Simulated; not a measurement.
## Electronic structure of CH4F2Si (SMILES FC[SiH2]F) in real space

Input

```
crystal:
  periodic: [false, false, false]
  atoms:
    - {symbol: F, position_ang: [-0.722585, 1.651526, -0.700917]}
    - {symbol: C, position_ang: [-0.227564, 0.871987, 0.336253]}
    - {symbol: Si, position_ang: [0.286248, -0.832236, -0.273438]}
    - {symbol: F, position_ang: [-1.008860, -1.674584, -0.683441]}
    - {symbol: H, position_ang: [-0.998126, 0.800210, 1.112206]}
    - {symbol: H, position_ang: [0.635336, 1.387643, 0.776193]}
    - {symbol: H, position_ang: [0.966978, -1.539066, 0.840635]}
    - {symbol: H, position_ang: [1.160671, -0.722581, -1.463290]}
basis:
  gaussian: {orbitals: def2-TZVPP}
hamiltonian: {xc: pbe0, dispersion: d4}
output: {orbitals: {seedname: orbitals}}
```

Run with:

```sh
dft run in.yaml --threads 2 --pin off --events-out ev --progress --plain --max-ram 4352MiB
```

Geometry: PBE0-D4/def2-TZVP.

Level of theory: RKS PBE0-D4/def2-TZVPP.

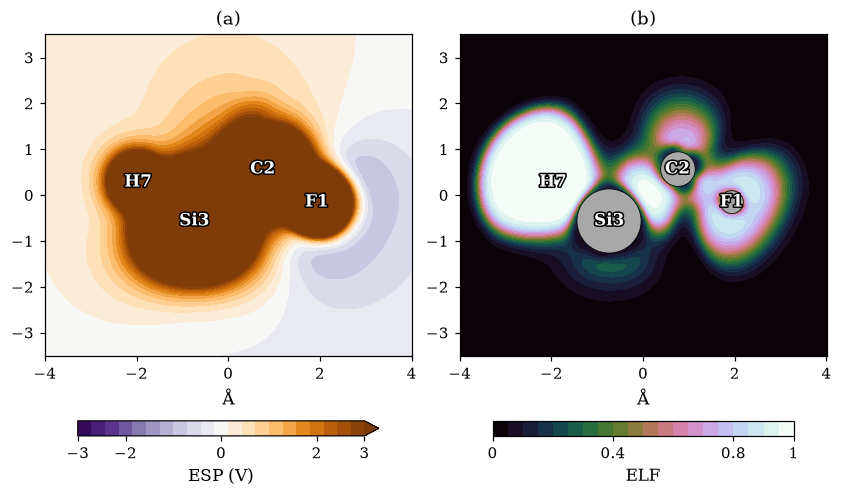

Figure 1. (a) molecular electrostatic potential; (b) ELF on the plane of atoms C2, Si3 and H7. Grey discs cover the atomic cores in the ELF map.

**Describe what can be read from this map.**

- The plane passes through F, C, Si and H nuclei.
- C–F (1.39 Å): the ELF peaks at about 0.80 between the atoms: a polar covalent bond.
- C–Si (1.88 Å): the ELF peaks at about 1 between the atoms: a shared electron pair.
- Si–H (1.48 Å): the ELF climbs to about 1 towards the hydrogen, as it does in any bond to H.
- The ELF also peaks beside F1, away from the bonds: lone-pair regions.
- In this plane, outside the dense part of the molecule, the potential is most negative (−1.0 V) near F1.

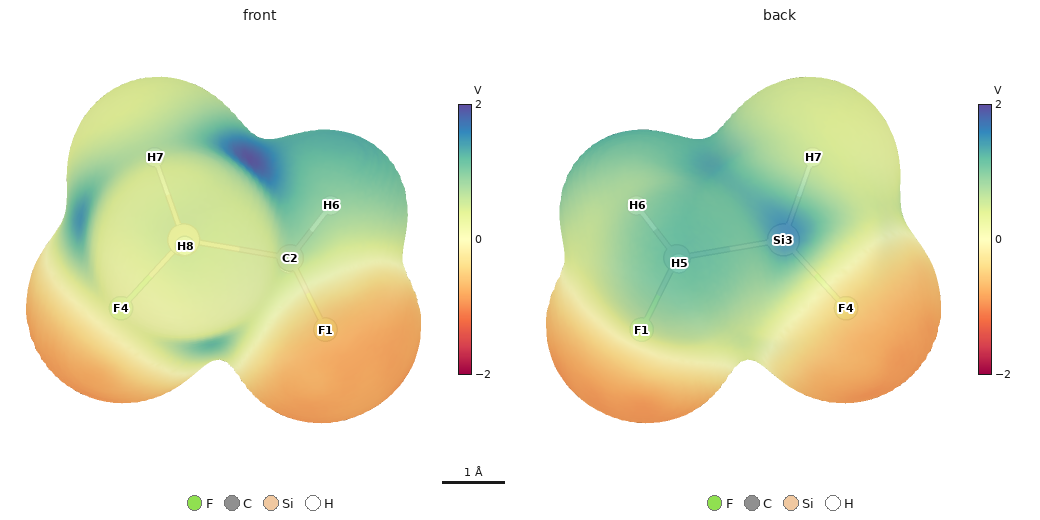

Figure 2. The molecular electrostatic potential painted on the density surface at 0.002 e/bohr³, seen from the front and from behind; the colour scale runs from red (negative) to blue (positive).

**Where is the surface potential most negative and most positive?**

The most negative region (about −0.9 V, or −21 kcal/mol for a unit charge) lies over F1 and F4, the most positive (about +1.9 V, or +44 kcal/mol for a unit charge) over Si3.

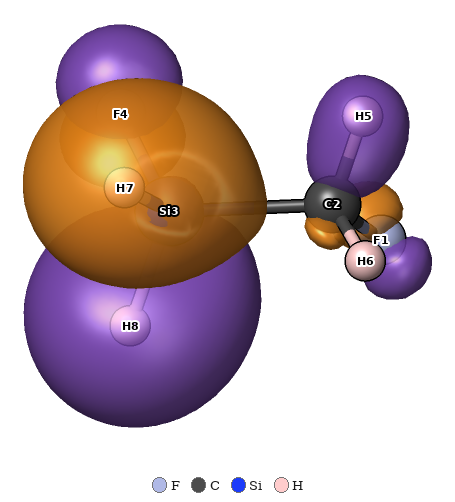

Figure 3. The HOMO−1 at ±0.08 Å⁻³ᐟ² (orange and purple are the two phases), seen from one side.

**Describe this orbital and give its energy.**

Its weight (Hirshfeld) is mainly on Si3 (about 35 %), H8 (about 25 %), H7 (about 20 %) and F4 (about 10 %). Its energy is −9.84 eV.

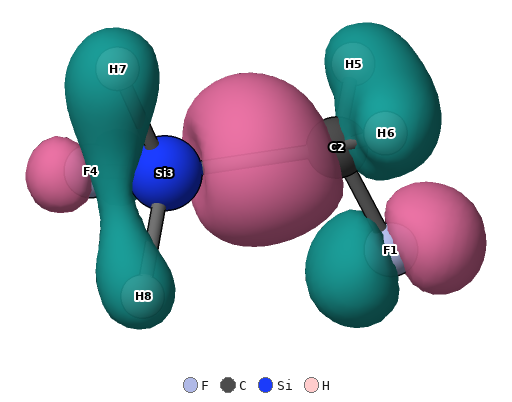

Figure 4. The HOMO at ±0.15 Å⁻³ᐟ² (teal and pink are the two phases), seen at a tilt.

**Where does this orbital lie, and at what energy?**

It lies mainly on C2 (about 30 %), F1 (about 25 %) and Si3 (about 20 %). Its energy is −8.86 eV.

Cost: the PBE0-D4/def2-TZVPP single point behind this (8 atoms in its input) took 3.2 s on 2 threads of Arm Neoverse V1. The host was shared, so the time is rough. The program was a development build.
